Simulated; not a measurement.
Run report: PbO, geometry relaxation (part 1 of 2)

System: PbO (slab, 2 atoms in the cell).
Method: DFT, HSE06, plane waves, PAW, no spin polarisation (unnamed code).

The geometry comes from this level: r2SCAN. Figures and captions count atoms from 1; the log counts them from 0 in places.

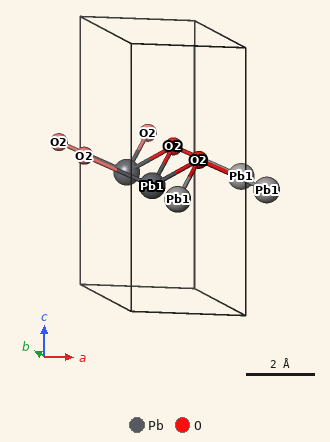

Figure 1. The input geometry (ball-and-stick view of the 1 × 2 repeat of the cell, with the vacuum cut short, seen slightly off an axis; neighbours outside the cell are drawn fainter; atoms are numbered from 1 in the order of the input). An atom can appear more than once, as a periodic image.

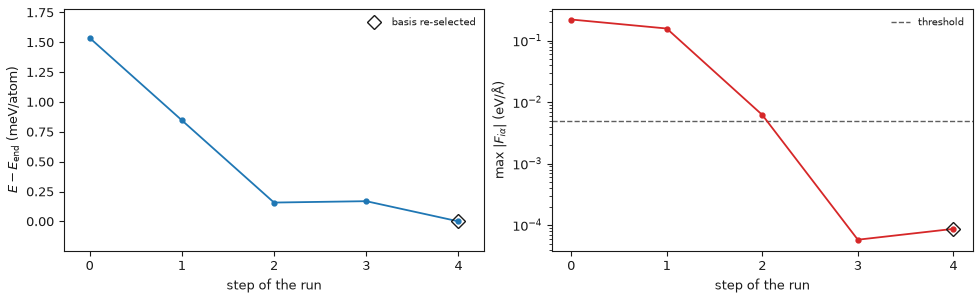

Figure 2. Progress of the relaxation, step by step (the first geometry is step 0 here and step 1 in the log).

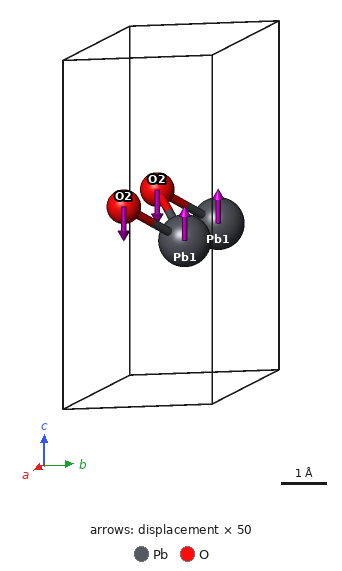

Figure 3. The starting structure with the displacements (without the part carried along by the change of the cell) as pink arrows, magnified 50 times (ball-and-stick view of the 2 × 1 repeat of the cell, with the vacuum cut short, seen slightly off an axis). The energy falls by 1.4 meV per atom in 3 geometry steps. The largest force component goes from 0.22 to under 0.0001 eV/Å. The largest moves relative to the cell, 0.016 Å, are those of Pb1 and O2. By element the largest moves are Pb 0.016 Å, O 0.016 Å. In the plane the drawn cell goes a 7.081 → 7.101 Å (+0.3 %), b 3.540 → 3.551 Å (+0.3 %). Among the contacts that change: Pb1–O2 2.251 → 2.243 Å. A last SCF at the same geometry on a re-selected plane-wave basis shifts the energy by −0.2 meV per atom. (Atoms are counted from 1 in the order of the input.)

These pictures come from the run below.

## The input
```yaml
crystal:
  lattice:
    - [3.5403834935, 0.0, 0.0]
    - [-1.7701917468, 3.0660620445, 0.0]
    - [0.0, 0.0, 25.6378865361]
  atoms:
    - { symbol: Pb, position: [0.3333333333, 0.6666666667, 0.3014611269] }
    - { symbol: O, position: [0.6666666667, 0.3333333333, 0.3382171857] }
  periodic: [true, true, false]
kpoints:
  mp_grid: { grid: [6, 6, 1] }
hamiltonian:
  xc: hse06
scf:
  occupations: { method: fermi_dirac, width: 0.02 }
relax:
  f_tol: 0.005
  cell: {}
```

Command:
```bash
dft run input.yaml --threads 4 --pin off --max-ram 5529MiB --backend cpu --events-out ev --progress --plain --runs-dir out
```

## Output
```
Engine: dft, aarch64-unknown-linux-gnu
Pseudopotentials: kind: paw
Pseudopotential: Pb, paw, valence charge 14, recommended cutoff 420 eV (normal), Pb.paw
Pseudopotential: O, paw, valence charge 6, recommended cutoff 420 eV (normal), O.paw
Functional definition: HSE06
  parameter a = 0.25
  parameter omega = 0.11/bohr
  exchange = pbe_x - a*pbe_x_sr(omega) + a*exact_x_sr(omega)
  correlation = pbe_c
Crystal: 2 atoms, lattice volume = 278.300 Å³
Basis set: ecut = 420 eV, 5395 PW (Γ), exchange–correlation on 48×48×360 points (8 copies of the dense FFT grid, shifted against one another)
Bands: 14, of which v1, the nominal top of the filled ones, is band 10 counted from 1 (9 counted from 0)
Symmetry: 6 space group operations
Space group: P3m1 (ITA 156), of the structure as read, at distance tolerance 6.5e-5 Å
k-points: 7 of 36 (time reversal used)
Non-local potential: Pb, projectors of the file, l = 0: 2, l = 1: 2, l = 2: 2, l = 3: 2
Non-local potential: O, projectors of the file, l = 0: 2, l = 1: 2, l = 2: 1
PAW form: soft (Blöchl's): semilocal exchange-correlation on the pseudo side does not see the compensation charge
PAW frozen core: Pb, regenerated for the run's functional, and the local potential with it (the file was generated under x = pbe(κ = 0.804, μ = 0.2195149727645171), c = pbe(β = 0.06672455060314922))
PAW frozen core: O, regenerated for the run's functional, and the local potential with it (the file was generated under x = pbe(κ = 0.804, μ = 0.2195149727645171), c = pbe(β = 0.06672455060314922))
PAW one-centre angular grid: Pb, 590 points (default); XC on 64 Gauss nodes
PAW one-centre angular grid: O, 110 points (default); XC on 96 Gauss nodes
Initial density: superposition of atomic densities (neutral atoms: chi_scale 0, normalization atom), corrected by the library's trained network
Initial wavefunctions: pseudopotential atomic-orbital guess
Functional: x = pbe(κ = 0.804, μ = 0.2195149727645171), c = pbe(β = 0.06672455060314922), warm-up for x = pbe(κ = 0.804, μ = 0.2195149727645171) + 0.25 (exact − pbe) at short range (hse, ω = 0.20786987370883472 Å⁻¹), c = pbe(β = 0.06672455060314922); HSE06 as pw.x's `hse` composes it (authors' and Libxc's form: `xc: wpbeh`)
SCF iter   1: F=—  HF=-12472.885302 eV  |F-HF|=—  |Δ(HF+E_count)|=         —  Δρ=2.53e-3  dr2=2.81e-2  ethr=1.77e-3  ⟨swp⟩=16.9  Hψ=565  notcnv=0
preconditioner: auto → none  [insulator: Δε(μ)=1.953 eV  Ē_g=15.959 eV  σ=0.020 eV  W_gap=1.00  n_scr=14 (ndim 8)  ℏωp=10.0 eV  f_vac=0.804  D(μ)=0.00/eV (n_scr^D=0)]
SCF iter   2: F=—  HF=-12472.897433 eV  |F-HF|=—  |Δ(HF+E_count)|=   1.21e-2  Δρ=3.99e-3  dr2=1.02e-1  ethr=1.40e-4  ⟨swp⟩=7.6  Hψ=351  notcnv=0  defer=5
SCF iter   3: F=—  HF=-12472.883459 eV  |F-HF|=—  |Δ(HF+E_count)|=   1.40e-2  Δρ=1.10e-3  dr2=3.94e-3  ethr=1.40e-4  ⟨swp⟩=6.1  Hψ=302  notcnv=0  defer=5
iter 4 solved again at ethr=1.29e-6 eV; its pass at ethr=1.97e-5 eV (dr2=2.59e-4 eV) is discarded
SCF iter   4: F=—  HF=-12472.883363 eV  |F-HF|=—  |Δ(HF+E_count)|=   9.63e-5  Δρ=2.66e-4  dr2=2.78e-4  ethr=1.29e-6  ⟨swp⟩=3.9  Hψ=473  notcnv=0  defer=4
SCF iter   5: F=—  HF=-12472.883392 eV  |F-HF|=—  |Δ(HF+E_count)|=   2.86e-5  Δρ=7.08e-5  dr2=8.64e-6  ethr=1.29e-6  ⟨swp⟩=4.9  Hψ=245  notcnv=0  defer=8
SCF iter   6: F=—  HF=-12472.883405 eV  |F-HF|=—  |Δ(HF+E_count)|=   1.36e-5  Δρ=2.07e-5  dr2=2.81e-6  ethr=4.32e-8  ⟨swp⟩=5.4  Hψ=312  notcnv=0  defer=4
SCF iter   7: F=—  HF=-12472.883398 eV  |F-HF|=—  |Δ(HF+E_count)|=   7.50e-6  Δρ=8.98e-6  dr2=2.23e-7  ethr=1.41e-8  ⟨swp⟩=3.4  Hψ=234  notcnv=0  defer=2
SCF iter   8: F=—  HF=-12472.883418 eV  |F-HF|=—  |Δ(HF+E_count)|=   2.00e-5  Δρ=3.62e-6  dr2=6.66e-8  ethr=1.11e-9  ⟨swp⟩=3.9  Hψ=222  notcnv=0  defer=1
SCF iter   9: F=—  HF=-12472.883418 eV  |F-HF|=—  |Δ(HF+E_count)|=   9.88e-9  Δρ=1.74e-6  dr2=1.64e-8  ethr=3.33e-10  ⟨swp⟩=2.3  Hψ=171  notcnv=0
SCF iter  10: F=—  HF=-12472.883418 eV  |F-HF|=—  |Δ(HF+E_count)|=   2.16e-9  Δρ=3.30e-7  dr2=4.08e-10  ethr=8.22e-11  ⟨swp⟩=4.0  Hψ=249  notcnv=0
SCF iter  11: F=—  HF=-12472.883418 eV  |F-HF|=—  |Δ(HF+E_count)|=  5.09e-11  Δρ=6.93e-8  dr2=1.82e-11  ethr=2.04e-12  ⟨swp⟩=3.6  Hψ=241  notcnv=0
SCF iter  12: F=—  HF=-12472.883418 eV  |F-HF|=—  |Δ(HF+E_count)|=  7.28e-12  Δρ=1.11e-7  dr2=4.61e-11  ethr=1.00e-12  ⟨swp⟩=2.1  Hψ=169  notcnv=0
SCF iter  13: F=-12472.883418 eV  HF=-12472.883418 eV  |F-HF|=4.00e-11  |Δ(HF+E_count)|=  7.28e-12  Δρ=2.10e-8  dr2=9.24e-13  ethr=1.00e-12  ⟨swp⟩=2.1  Hψ=171  notcnv=0
SCF 1 converged in 13 iterations: F = -12472.883418 eV  dr2 = 9.24e-13
  greatest PAW one-centre occupation: 0.980 electrons in one spin orbital (limit 2), on the Pb atom at site 0 (counted from 0), in its partial waves of l = 2
Initial density: handed on by an earlier stage of this run
Initial wavefunctions: those handed on with the density
Functional: x = pbe(κ = 0.804, μ = 0.2195149727645171) + 0.25 (exact − pbe) at short range (hse, ω = 0.20786987370883472 Å⁻¹), c = pbe(β = 0.06672455060314922); HSE06 as pw.x's `hse` composes it (authors' and Libxc's form: `xc: wpbeh`)
Exchange kernel: α = 0.2500, screened, ω = 0.2079 Å⁻¹, Wigner–Seitz truncation, v(0) = 1046.1444 eV·Å³, q-mesh 6×6×1, nearest image of the exchange supercell L = 21.24 Å, pair-density grid 20×20×125, without the augmentation charges, whose exchange is taken in its separable form by FFT convolution over the k-point mesh (sized by the pseudopotential files, 24×24×180 at the most)
Frozen-core exchange: fock
iter 1 solved again at ethr=2.73e-4 eV; its pass at ethr=1.00e-1 eV (dr2=5.46e-2 eV) is discarded
SCF iter   1: F=—  HF=-12476.055124 eV  |F-HF|=—  |Δ(HF+E_count)|=         —  Δρ=3.61e-3  dr2=6.18e-2  ethr=2.73e-4  ⟨swp⟩=7.1  Hψ=513  notcnv=0
preconditioner: auto → none  [insulator: Δε(μ)=2.775 eV  Ē_g=17.890 eV  σ=0.020 eV  W_gap=1.00  n_scr=14 (ndim 8)  ℏωp=10.0 eV  f_vac=0.806  D(μ)=0.00/eV (n_scr^D=0)]
SCF iter   2: F=—  HF=-12476.059320 eV  |F-HF|=—  |Δ(HF+E_count)|=   4.20e-3  Δρ=5.03e-3  dr2=1.11e-1  ethr=2.73e-4  ⟨swp⟩=5.9  Hψ=304  notcnv=0  defer=4
SCF iter   3: F=—  HF=-12476.041288 eV  |F-HF|=—  |Δ(HF+E_count)|=   1.80e-2  Δρ=1.42e-3  dr2=4.40e-3  ethr=2.73e-4  ⟨swp⟩=5.3  Hψ=280  notcnv=0  defer=4
SCF iter   4: F=—  HF=-12476.048454 eV  |F-HF|=—  |Δ(HF+E_count)|=   7.17e-3  Δρ=4.21e-4  dr2=7.51e-4  ethr=1.57e-5  ⟨swp⟩=5.0  Hψ=282  notcnv=0  defer=1
SCF iter   5: F=—  HF=-12476.048302 eV  |F-HF|=—  |Δ(HF+E_count)|=   1.51e-4  Δρ=1.30e-4  dr2=5.30e-5  ethr=3.10e-6  ⟨swp⟩=3.1  Hψ=219  notcnv=0  defer=1
SCF iter   6: F=—  HF=-12476.048386 eV  |F-HF|=—  |Δ(HF+E_count)|=   8.35e-5  Δρ=8.66e-5  dr2=2.22e-5  ethr=2.07e-7  ⟨swp⟩=4.1  Hψ=242  notcnv=0  defer=1
SCF iter   7: F=-12476.048381 eV  HF=-12476.048382 eV  |F-HF|=1.01e-6  |Δ(HF+E_count)|=   3.55e-6  Δρ=2.48e-5  dr2=3.11e-6  ethr=1.04e-7  ⟨swp⟩=2.1  Hψ=170  notcnv=0  defer=1
SCF 2 stopped early in 7 iterations: F = -12476.048381 eV  dr2 = 3.11e-6
[... from here on the iterations of each SCF are left out, up to the last one ...]
  Residual-converged pass: ⟨swp⟩=6.0  Hψ=378  notcnv=0  max |occ|·‖R‖ = 6.6e-6 eV (tolerance 6.7e-6 eV)  dr2=2.86e-6  dr2_onsite=2.09e-7  max |Δocc| = 0.0e0
hybrid outer 1: dexx = +8.856e-3 eV, tail = 2.02e-5 eV
Exchange kernel: α = 0.2500, screened, ω = 0.2079 Å⁻¹, Wigner–Seitz truncation, v(0) = 1046.1444 eV·Å³, q-mesh 6×6×1, nearest image of the exchange supercell L = 21.24 Å, pair-density grid 20×20×125, without the augmentation charges, whose exchange is taken in its separable form by FFT convolution over the k-point mesh (sized by the pseudopotential files, 24×24×180 at the most)
Frozen-core exchange: fock
preconditioner: auto → none  [insulator: Δε(μ)=2.703 eV  Ē_g=17.788 eV  σ=0.020 eV  W_gap=1.00  n_scr=14 (ndim 8)  ℏωp=10.0 eV  f_vac=0.808  D(μ)=0.00/eV (n_scr^D=0)]
SCF 3 converged in 8 iterations: F = -12476.048267 eV  dr2 = 6.18e-12
  Residual-converged pass: ⟨swp⟩=6.6  Hψ=409  notcnv=0  max |occ|·‖R‖ = 9.2e-9 eV (tolerance 1.0e-8 eV)  dr2=2.80e-12  dr2_onsite=1.63e-13  max |Δocc| = 0.0e0
hybrid outer 2: dexx = +2.574e-7 eV, tail = 5.50e-9 eV, Δε = 2.82e-3 eV (about 5.79e-5 eV left of the loop's levels), ΔF = 3.75e-2 eV/Å (tail 3.70e-3)
Exchange kernel: α = 0.2500, screened, ω = 0.2079 Å⁻¹, Wigner–Seitz truncation, v(0) = 1046.1444 eV·Å³, q-mesh 6×6×1, nearest image of the exchange supercell L = 21.24 Å, pair-density grid 20×20×125, without the augmentation charges, whose exchange is taken in its separable form by FFT convolution over the k-point mesh (sized by the pseudopotential files, 24×24×180 at the most)
Frozen-core exchange: fock
preconditioner: auto → none  [insulator: Δε(μ)=2.704 eV  Ē_g=17.789 eV  σ=0.020 eV  W_gap=1.00  n_scr=14 (ndim 8)  ℏωp=10.0 eV  f_vac=0.808  D(μ)=0.00/eV (n_scr^D=0)]
SCF 4 converged in 4 iterations: F = -12476.048267 eV  dr2 = 2.50e-12
  Residual-converged pass: ⟨swp⟩=6.9  Hψ=412  notcnv=0  max |occ|·‖R‖ = 9.5e-9 eV (tolerance 1.0e-8 eV)  dr2=2.32e-12  dr2_onsite=2.62e-13  max |Δocc| = 0.0e0
hybrid outer 3: dexx = +1.743e-10 eV, tail = 7.47e-12 eV, Δε = 3.60e-5 eV (about 1.67e-6 eV left of the loop's levels), ΔF = 2.36e-4 eV/Å (tail 1.03e-4)
relax step   1: F+E_penalty+E_count = -12476.04826680 eV  Δ(F+E_penalty+E_count) = +0.000e0 eV  max|allowed force component| = 2.207e-1 eV/Å  Δτ_max = 0.0000 Å  P = -0.254 N/m  Ω = 278.300 Å³  fix = [c, alpha, beta]  reactions: c -0.000 N/m  (32 SCF iters, accepted)
Crystal: 2 atoms, lattice volume = 279.575 Å³
Exchange kernel: α = 0.2500, screened, ω = 0.2079 Å⁻¹, Wigner–Seitz truncation, v(0) = 1046.1651 eV·Å³, q-mesh 6×6×1, nearest image of the exchange supercell L = 21.29 Å, pair-density grid 20×20×125, without the augmentation charges, whose exchange is taken in its separable form by FFT convolution over the k-point mesh (sized by the pseudopotential files, 24×24×180 at the most)
Frozen-core exchange: fock
preconditioner: auto → none  [insulator: Δε(μ)=2.682 eV  Ē_g=17.816 eV  σ=0.020 eV  W_gap=1.00  n_scr=14 (ndim 8)  ℏωp=9.9 eV  f_vac=0.808  D(μ)=0.00/eV (n_scr^D=0)]
eigensolver tolerance schedule calibrated: the retry pair's looser diagonalisation under-reported the residual by θ = 0.19 (0.15/decade); ethr = c·dr2/N_el runs at the constant in force after the calibration composes with the one it found (an armed cap, an earlier calibration), c = 4.4e-2
SCF 5 stopped early in 8 iterations: F = -12476.042178 eV  dr2 = 2.85e-6
  Residual-converged pass: ⟨swp⟩=5.0  Hψ=295  notcnv=0  max |occ|·‖R‖ = 6.3e-6 eV (tolerance 6.7e-6 eV)  dr2=2.89e-6  dr2_onsite=2.49e-7  max |Δocc| = 0.0e0
hybrid outer 1: dexx = +1.903e-1 eV, tail = 1.50e-3 eV
Exchange kernel: α = 0.2500, screened, ω = 0.2079 Å⁻¹, Wigner–Seitz truncation, v(0) = 1046.1651 eV·Å³, q-mesh 6×6×1, nearest image of the exchange supercell L = 21.29 Å, pair-density grid 20×20×125, without the augmentation charges, whose exchange is taken in its separable form by FFT convolution over the k-point mesh (sized by the pseudopotential files, 24×24×180 at the most)
Frozen-core exchange: fock
preconditioner: auto → none  [insulator: Δε(μ)=2.643 eV  Ē_g=17.845 eV  σ=0.020 eV  W_gap=1.00  n_scr=14 (ndim 8)  ℏωp=9.9 eV  f_vac=0.808  D(μ)=0.00/eV (n_scr^D=0)]
SCF 6 stopped early in 7 iterations: F = -12476.049640 eV  dr2 = 1.15e-9
  Residual-converged pass: ⟨swp⟩=3.9  Hψ=239  notcnv=0  max |occ|·‖R‖ = 1.9e-6 eV (tolerance 1.9e-6 eV)  dr2=1.07e-9  dr2_onsite=3.50e-11  max |Δocc| = 0.0e0
hybrid outer 2: dexx = +1.784e-5 eV, tail = 2.04e-6 eV, Δε = 5.88e-3 eV (about 2.56e-4 eV left of the loop's levels), ΔF = 8.08e-1 eV/Å (tail 1.69e-1)
Exchange kernel: α = 0.2500, screened, ω = 0.2079 Å⁻¹, Wigner–Seitz truncation, v(0) = 1046.1651 eV·Å³, q-mesh 6×6×1, nearest image of the exchange supercell L = 21.29 Å, pair-density grid 20×20×125, without the augmentation charges, whose exchange is taken in its separable form by FFT convolution over the k-point mesh (sized by the pseudopotential files, 24×24×180 at the most)
Frozen-core exchange: fock
preconditioner: auto → none  [insulator: Δε(μ)=2.643 eV  Ē_g=17.839 eV  σ=0.020 eV  W_gap=1.00  n_scr=14 (ndim 8)  ℏωp=9.9 eV  f_vac=0.808  D(μ)=0.00/eV (n_scr^D=0)]
SCF 7 stopped early in 5 iterations: F = -12476.049647 eV  dr2 = 3.89e-11
  Residual-converged pass: ⟨swp⟩=4.0  Hψ=269  notcnv=0  max |occ|·‖R‖ = 2.2e-7 eV (tolerance 2.6e-7 eV)  dr2=3.47e-11  dr2_onsite=2.83e-12  max |Δocc| = 0.0e0
hybrid outer 3: dexx = +1.285e-8 eV, tail = 6.58e-10 eV, Δε = 1.39e-4 eV (about 4.93e-6 eV left of the loop's levels), ΔF = 3.99e-2 eV/Å (tail 6.70e-3)
Exchange kernel: α = 0.2500, screened, ω = 0.2079 Å⁻¹, Wigner–Seitz truncation, v(0) = 1046.1651 eV·Å³, q-mesh 6×6×1, nearest image of the exchange supercell L = 21.29 Å, pair-density grid 20×20×125, without the augmentation charges, whose exchange is taken in its separable form by FFT convolution over the k-point mesh (sized by the pseudopotential files, 24×24×180 at the most)
Frozen-core exchange: fock
preconditioner: auto → none  [insulator: Δε(μ)=2.643 eV  Ē_g=17.838 eV  σ=0.020 eV  W_gap=1.00  n_scr=14 (ndim 8)  ℏωp=9.9 eV  f_vac=0.808  D(μ)=0.00/eV (n_scr^D=0)]
SCF 8 converged in 2 iterations: F = -12476.049647 eV  dr2 = 1.16e-12
  Residual-converged pass: ⟨swp⟩=6.3  Hψ=408  notcnv=0  max |occ|·‖R‖ = 9.2e-9 eV (tolerance 1.0e-8 eV)  dr2=1.26e-12  dr2_onsite=5.23e-14  max |Δocc| = 0.0e0
hybrid outer 4: dexx = +6.807e-12 eV, tail = 3.01e-12 eV, Δε = 3.42e-6 eV (about 3.28e-7 eV left of the loop's levels), ΔF = 5.83e-4 eV/Å (tail 4.14e-4)
```

Run time: the HSE06 relaxation behind this (2 atoms in its input) took 3.2 min of wall time on 4 threads of Arm Neoverse V2, with a peak memory of 1.7 GiB. The host was shared with other jobs. The unnamed code was a development build.
